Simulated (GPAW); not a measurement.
# Ni3 Cu6 Ni3 111: which magnetic order is lowest, part 2 of 2

Aim: find out whether Ni3 Cu6 Ni3 111 carries moments, and which collinear order costs least.

GPAW 26.7.0; PBE; plane waves with GPAW's PAW setups, scalar-relativistic.

So far. Step 2 (Order 1, typed as ferro ++++++): After 67 cycles the largest moment stands at 0.756 μB.

### Step 3. Run 2 (antiferro +++---)

An opposed order shows whether the pairs that it reverses prefer unlike signs.

The input, order2.py:

```python
import json
import numpy as np
from ase import Atoms
from ase.parallel import paropen, parprint
from gpaw import GPAW

atoms = Atoms(['Ni', 'Ni', 'Ni', 'Cu', 'Cu', 'Cu', 'Cu', 'Cu', 'Cu', 'Ni', 'Ni', 'Ni'],
    cell=[[2.556191, 0.0, 0.0],
         [-1.278096, 2.213726, 0.0],
         [0.0, 0.0, 34.142866]],
    scaled_positions=[[0.0, 0.0, 0.175732],
         [0.333333, 0.666667, 0.232149],
         [0.666667, 0.333333, 0.288566],
         [0.0, 0.0, 0.347312],
         [0.333333, 0.666667, 0.408387],
         [0.666667, 0.333333, 0.469462],
         [0.0, 0.0, 0.530538],
         [0.333333, 0.666667, 0.591613],
         [0.666667, 0.333333, 0.652688],
         [0.0, 0.0, 0.711434],
         [0.333333, 0.666667, 0.767851],
         [0.666667, 0.333333, 0.824268]],
    pbc=True,
    magmoms=[0.8, 0.8, 0.8, 0.0, 0.0, 0.0, 0.0, 0.0, 0.0, -0.8, -0.8, -0.8])
atoms.calc = GPAW(mode={'name': 'pw', 'ecut': 450},
    xc='PBE',
    kpts={'size': (20, 20, 1), 'gamma': True},
    occupations={'name': 'fermi-dirac', 'width': 0.05},
    convergence={'density': 1e-05, 'energy': 1e-05},
    maxiter=200,
    mixer={'name': 'pulay', 'beta': 0.03, 'nmaxold': 8, 'weight': 100},
    symmetry={'tolerance': 1e-4},
    txt='order2.txt')
e = atoms.get_potential_energy(force_consistent=True)
res = {'free_energy': e, 'energy_sigma0': atoms.get_potential_energy(), 'fermi_energy': atoms.calc.get_fermi_level()}
res['moments'] = atoms.get_magnetic_moments().tolist()
res['total'] = atoms.get_magnetic_moment()
parprint('site moments (muB):', np.round(res['moments'], 3))
parprint(f"total moment: {res['total']:.3f} muB")
parprint(f'free energy: {e:.6f} eV')
atoms.calc.write('order2.gpw')
with paropen('results.json', 'w') as f:
    json.dump(res, f)
```

The run is started by

```sh
> OMP_NUM_THREADS=1 mpirun -n 4 gpaw python order2.py > order2.log
```

Numbers of over 12 decimals in the logs are rounded to 6 here.

The log of the run:

```text
site moments (muB): [ 0.754  0.724  0.5   -0.002 -0.002  0.001 -0.001  0.002  0.002 -0.5
 -0.724 -0.754]
total moment: -0.000 muB
free energy: -63.855586 eV

--- order2.txt ---
Input parameters:
  mode=PW(ecut=450),
  convergence={'density': 1e-05, 'energy': 1e-05},
  kpts=MonkhorstPack(size=(20, 20, 1), gamma=True),
  maxiter=200,
  mixer=Pulay(name='pulay', nmaxold=8, beta=0.03, weight=100, sigma=0.015, g_ss=None),
  occupations=Occupations(name='fermi-dirac', width=0.05),
  symmetry=Symmetry(tolerance=0.0001),
  xc=XC(name='PBE')

Diagonalizing LCAO Hamiltonian
Converting LCAO to pw mode

           Ni

        Ni

       Ni

           Cu

        Cu

       Cu

           Cu

        Cu

       Cu

           Ni

        Ni

       Ni

Atoms  # Å, Bohr magnetons
|    | symbol |         x |        y |         z |    initial magnetic moments |
|----|--------|-----------|----------|-----------|-----------------------------|
|  0 |     Ni |  0.000000 | 0.000000 |  5.999994 | ( 0.0000,  0.0000,  0.8000) |
|  1 |     Ni | -0.000002 | 1.475818 |  7.926232 | ( 0.0000,  0.0000,  0.8000) |
|  2 |     Ni |  1.278097 | 0.737908 |  9.852470 | ( 0.0000,  0.0000,  0.8000) |
|  3 |     Cu |  0.000000 | 0.000000 | 11.858227 | ( 0.0000,  0.0000,  0.0000) |
|  4 |     Cu | -0.000002 | 1.475818 | 13.943503 | ( 0.0000,  0.0000,  0.0000) |
|  5 |     Cu |  1.278097 | 0.737908 | 16.028778 | ( 0.0000,  0.0000,  0.0000) |
|  6 |     Cu |  0.000000 | 0.000000 | 18.114088 | ( 0.0000,  0.0000,  0.0000) |
|  7 |     Cu | -0.000002 | 1.475818 | 20.199363 | ( 0.0000,  0.0000,  0.0000) |
|  8 |     Cu |  1.278097 | 0.737908 | 22.284639 | ( 0.0000,  0.0000,  0.0000) |
|  9 |     Ni |  0.000000 | 0.000000 | 24.290396 | ( 0.0000,  0.0000, -0.8000) |
| 10 |     Ni | -0.000002 | 1.475818 | 26.216634 | ( 0.0000,  0.0000, -0.8000) |
| 11 |     Ni |  1.278097 | 0.737908 | 28.142872 | ( 0.0000,  0.0000, -0.8000) |

Unit cell  # Å
| periodic |         x |        y |         z |   lengths |     angles |
|----------|-----------|----------|-----------|-----------|------------|
|      yes |  2.556191 | 0.000000 |  0.000000 |  2.556191 |  90.000000 |
|      yes | -1.278096 | 2.213726 |  0.000000 |  2.556191 |  90.000000 |
|      yes |  0.000000 | 0.000000 | 34.142866 | 34.142866 | 120.000014 |

Number of symmetries: 6

BZ-sampling:
  Number of BZ points: 400
  Number of IBZ points: 44

  Monkhorst-Pack size: [20, 20, 1]
  Monkhorst-Pack shift: [0.025, 0.025, 0.0]

Plane wave coefficients: 4285
Cutoff: 450.000000 eV

Spin-components: 2 (collinear spins)
Bands:           102
Projectors:      72
Spin-degeneracy: 1
Datatype:        complex128

Parallelization:
  kpt:    4
  domain: 1
  band:   1

Density:
  Valence electrons: 162.0
  Components: 2
  Grid points: [ 14  14 168]
  Charge: 0.0  # |e|

Potential:
  Grid points: [ 14  14 168]

[... setups left out ...]
Reference energy: -518336.701730  # eV

eigensolver:
  PPCG
  Converge bands: occupied
  niter=2

density mixing:
  Pulay-Mixer
  Linear mixing parameters: 0.03
  Old densities: 8
  Fourier metric: weight=100, sigma=0.015

occupation numbers:
  Fermi-Dirac:
    width: 0.0500  # eV

poisson solver:
  ecut: 3600.000000  # eV

xc functional:
  name: PBE with 2 nearest neighbor stencil

convergence criteria:
- Maximum integral of absolute [dens]ity change: 1e-05 electrons / valence electron
- Maximum [total energy] change in last 3 cyles: 1e-05 eV / valence electron
- Maximum integral of absolute [eigenst]ate change: 4e-08 eV^2 / valence electron
maximum number of iterations: 200

SCF iterations
|iter     |      energy | eigst |  dens |  magmom |
|---------|-------------|-------|-------|---------|
|iter:   1|       0s |  -96.064711 | +0.58 |       |  +0.0000|
|iter:   2|      21s | -309.059013 | +1.46 | -0.73 |  +0.0000|
|iter:   3|      42s |  -76.391905 | +0.50 | -0.54 |  +0.0000|
|iter:   4|      63s |  -67.822933 | -0.51 | -1.00 |  +0.0005|
|iter:   5|      83s |  -71.303320 | -1.53 | -1.17 |  -0.0157|
|iter:   6|     104s |  -66.667836 | -1.61 | -1.01 |  -0.0177|
|iter:   7|     125s |  -65.080787 | -1.82 | -1.11 |  -0.0336|
|iter:   8|     146s |  -64.735515 | -2.08 | -1.30 |  -0.0282|
|iter:   9|     166s |  -64.560292 | -2.34 | -1.36 |  -0.0339|
|iter:  10|     187s |  -64.014867 | -1.94 | -1.42 |  -0.0330|
[... 47 iterations left out ...]
|iter:  58|    1137s |  -63.807550c| -7.79c| -4.57 |  -0.0001|
|iter:  59|    1147s |  -63.807549c| -8.14c| -4.64 |  -0.0001|
|iter:  60|    1157s |  -63.807550c| -8.39c| -4.64 |  -0.0000|
|iter:  61|    1167s |  -63.807550c| -8.47c| -4.65 |  -0.0001|
|iter:  62|    1177s |  -63.807550c| -7.70c| -4.66 |  -0.0000|
|iter:  63|    1187s |  -63.807548c| -7.91c| -4.74 |  -0.0000|
|iter:  64|    1197s |  -63.807547c| -7.90c| -4.82 |  -0.0000|
|iter:  65|    1207s |  -63.807546c| -7.95c| -4.90 |  -0.0000|
|iter:  66|    1217s |  -63.807547c| -7.97c| -4.95 |  -0.0000|
|iter:  67|    1227s |  -63.807546c| -8.15c| -5.01c|  -0.0000|

Converged in 67 steps
Energy contributions relative to reference atoms: (reference = -518336.701730)

Energy contributions:
  Kinetic:         -39.553396
  Coulomb:          33.589276
  Zero:              1.499083
  External:          0.000000
  Xc:              -59.294467
  Entropy:          -0.096081
  Spinorbit:         0.000000
  ----------------------------
  Free energy:     -63.855586
  Extrapolated:    -63.807546

dipole moment: (-10.752456, -18.706615, -0.000016)  # |e|*Ang

Total magnetic moment: (0.000000, 0.000000, -0.000030)

Local magnetic moments
|        x |        y |         z |
|----------|----------|-----------|
| 0.000000 | 0.000000 |  0.753771 |  # Ni   0
| 0.000000 | 0.000000 |  0.723984 |  # Ni   1
| 0.000000 | 0.000000 |  0.500203 |  # Ni   2
| 0.000000 | 0.000000 | -0.002489 |  # Cu   3
| 0.000000 | 0.000000 | -0.001574 |  # Cu   4
| 0.000000 | 0.000000 |  0.001455 |  # Cu   5
| 0.000000 | 0.000000 | -0.001456 |  # Cu   6
| 0.000000 | 0.000000 |  0.001573 |  # Cu   7
| 0.000000 | 0.000000 |  0.002487 |  # Cu   8
| 0.000000 | 0.000000 | -0.500248 |  # Ni   9
| 0.000000 | 0.000000 | -0.723975 |  # Ni  10
| 0.000000 | 0.000000 | -0.753765 |  # Ni  11

Fermi level: 4.407
Eigenvalues  # (at kpt = [-0.000, -0.000, 0.000])
| band index |      eig [eV] | occ [0-1] |      eig [eV] | occ [0-1] |
|------------|---------------|-----------|---------------|-----------|
|          0 |       -59.862 |     1.000 |       -59.862 |     1.000 |
|        ... |               |           |               |           |
|         79 |         3.389 |     1.000 |         3.389 |     1.000 |
|         80 |         3.389 |     1.000 |         3.389 |     1.000 |
|         81 |         3.743 |     1.000 |         3.743 |     1.000 |
|         82 |         3.744 |     1.000 |         3.744 |     1.000 |
|         83 |         3.777 |     1.000 |         3.777 |     1.000 |
|         84 |         3.777 |     1.000 |         3.777 |     1.000 |
|         85 |         4.010 |     1.000 |         4.010 |     1.000 |
|         86 |         4.010 |     1.000 |         4.010 |     1.000 |
|         87 |         4.566 |     0.040 |         4.566 |     0.040 |
|         88 |         4.573 |     0.035 |         4.573 |     0.035 |
|         89 |         4.574 |     0.035 |         4.574 |     0.035 |
|         90 |         4.618 |     0.015 |         4.618 |     0.015 |
|         91 |         8.981 |     0.000 |         8.981 |     0.000 |
|         92 |         9.067 |     0.000 |         9.067 |     0.000 |
|         93 |         9.700 |     0.000 |         9.700 |     0.000 |
|         94 |        10.821 |     0.000 |        10.821 |     0.000 |
|        ... |               |           |               |           |
|        101 |        19.354 |     0.000 |        19.354 |     0.000 |

No gap
No difference between direct/indirect transitions
```

It took 21 min on 4 MPI ranks of Arm Neoverse V1, shared host; peak memory 1.7 GiB.

Spin moment in the augmentation sphere by atom:

```
atom  spin moment in the augmentation sphere (μB)
 Ni1                                        0.754
 Ni2                                        0.724
 Ni3                                        0.500
 Cu4                                       -0.002
 Cu5                                       -0.002
 Cu6                                        0.001
 Cu7                                       -0.001
 Cu8                                        0.002
 Cu9                                        0.002
Ni10                                       -0.500
Ni11                                       -0.724
Ni12                                       -0.754
```

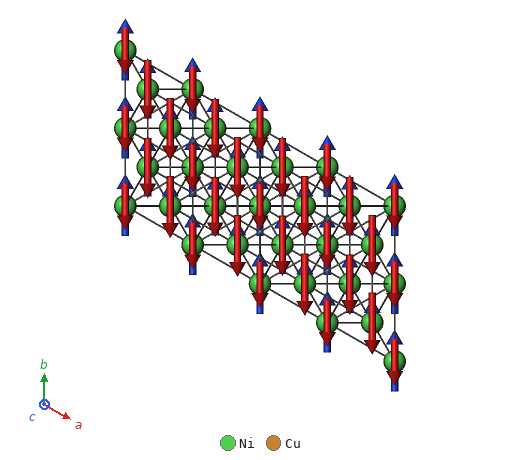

Spin moment in the augmentation sphere as arrows, the longest 0.754 μB. Up and down stand for the sign. Arrows give size and sign along the axis of quantisation, drawn up and down the page. The two directions have two colours. 4×2×1 cells are drawn. Some periodic images of atoms are drawn too.

Numbers from this step:

```
magnetization : 0 μB
final state   : antiferromagnetic
```

It lies 0.397 meV a seeded atom over the first start, and its largest moment is 0.754 μB against 0.756 μB.

### Step 4. The states side by side

These are free energies at a smearing of 0.05 eV, so its entropy term is in the differences. They are divided by the number of seeded atoms, so that cells of unlike size compare.

Orders:

```
           start        final state  typed order kept  energy over the lowest (meV a seeded atom)  largest site moment (μB)  net moment (μB a primitive cell)  mesh matched  CPU time (s)
    ferro ++++++      ferromagnetic               yes                                           0                    0.7562                             3.721           yes          5205
antiferro +++---  antiferromagnetic               yes                                      0.3971                    0.7538                                 0           yes          5061
```

### Step 5. What came out

```json
{
 "lowest state found": "ferromagnetic (typed ferro ++++++)",
 "largest site moment": "0.756 μB",
 "next state": "antiferromagnetic, 0.397 meV a seeded atom higher"
}
```

In words: The lowest state found is ferromagnetic, reached from the start ferro ++++++, with moments up to 0.756 μB. The two lowest states lie so close that the mesh, the functional or spin–orbit coupling could swap them. This is the lowest of 2 finished starts, no proof of the ground state.

[Logs and program files are shortened in this print: banners, set-up blocks, solver, clock and traceback lines can be left out without a mark of their own.]

[Logs are printed without paths, hosts, clocks, repeated set-up lines and the standing remarks that a program may print on its own settings, such as how far it seeks lower states.]

[Hosts, paths, dates, database ids (printed as entryN), source tags and the programs' standing remarks are cut or masked in the printed files.]

[Where a cell is said to come from a database of computed structures, the database is the Materials Project.]
